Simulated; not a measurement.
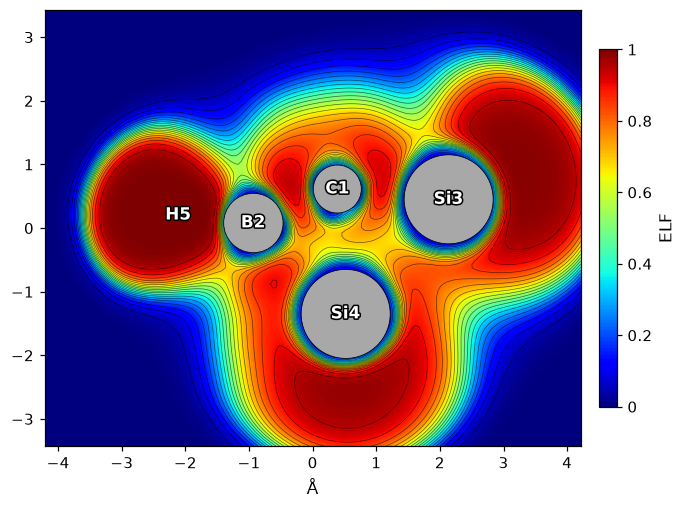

Figure 1: CHBSi$_{2}$ (SMILES B1C2=[Si]=[Si]12). Electron localisation function on the molecular plane. Grey discs cover the atomic cores.

Geometry: PBE0-D3(BJ)/pcseg-1.

Level of theory: isolated molecule in a Gaussian basis; Kohn-Sham density functional theory, functional PBE0.

Input file:

```
crystal:
  periodic: [false, false, false]
  atoms:
    - symbol: C
      position_ang: [0.948440, 0.795485, 2.159688]
    - symbol: B
      position_ang: [0.988714, -0.119947, 1.070433]
    - symbol: Si
      position_ang: [0.356313, 1.336718, 3.723477]
    - symbol: Si
      position_ang: [-0.303820, -0.672581, 2.544010]
    - symbol: H
      position_ang: [1.397235, -0.473947, 0.013287]
basis:
  gaussian:
    orbitals: def2-TZVPD
hamiltonian:
  xc: {name: PBE0}
output:
  forces: true
  orbitals: {seedname: orbitals}
```

Run with:

```sh
dft run input.yaml --threads 1 --pin off --max-ram 2610MiB --events-out events.jsonl --progress --plain --runs-dir runs
```

Question: Interpret the plot.

Answer: The plane passes through C, B, Si and H nuclei. C–B (1.42 Å): the ELF peaks at about 0.90 between the atoms; a covalent bond. C–Si (1.76 Å): the ELF peaks at about 0.90 between the atoms (a covalent bond). Si–B (2.04 Å): the ELF peaks at about 0.80 between the atoms: a covalent bond. Si–Si (2.42 Å): the ELF peaks at about 0.75 between the atoms. B–H (1.19 Å): the ELF climbs to about 1 towards the hydrogen, as it does in any bond to H: a covalent bond by its length. The ELF also peaks beside Si4 and Si3, away from the bonds: lone-pair regions.

The run behind this (5 atoms in its input) needed 13 s of wall time on one thread of Intel Xeon at 2.5 GHz (Skylake/Cascade Lake). The host was shared, so the time is rough. The program was a development build.
